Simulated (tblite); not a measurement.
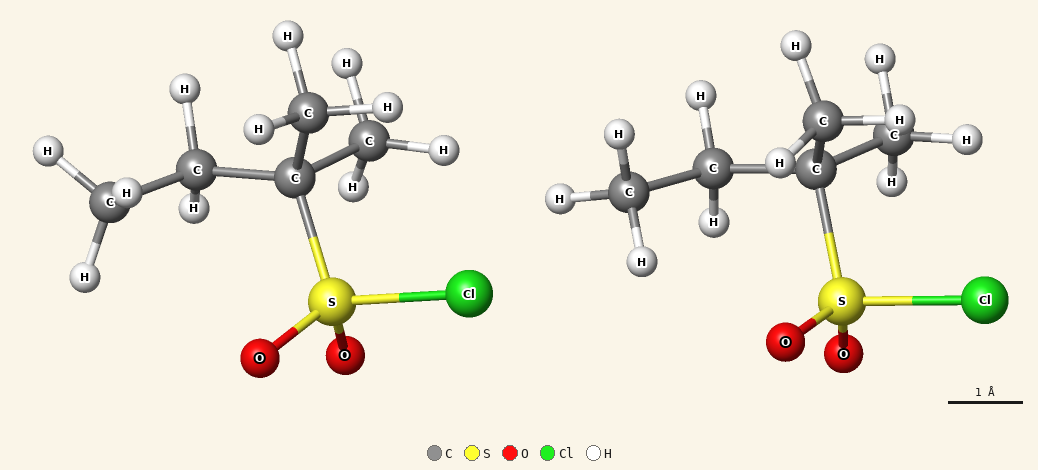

Two geometries of C5H11ClO2S, drawn at one scale. One is the start of a relaxation, the other its converged end. The picture is a ball-and-stick view, seen face on.

All numbers below come from tblite, GFN2-xTB geometry optimisation, gas phase. 

Which geometry has the lower energy?

Answer. The right one is the relaxed one. The energy falls by 105.2 kJ/mol in 123 geometry steps. An H atom moves most after the best rigid fit: 0.97 Å. By element the largest moves are H 0.97 Å, Cl 0.36 Å, O 0.29 Å, S 0.18 Å, C 0.15 Å. Some distances before and after: O–S 1.514 → 1.429 Å, C–S 1.785 → 1.845 Å, C–H 1.128 → 1.089 Å, C–C 1.489 → 1.525 Å. Among the angles between lasting bonds that change: C–C–S 113.7° → 103.9°, O–S–O 108.4° → 118.0°, C–C–C 106.3° → 114.1°. Groups turn about C–C by about 40°. The run took 1.2 s on 1 thread of Arm Neoverse V1, on a shared host.
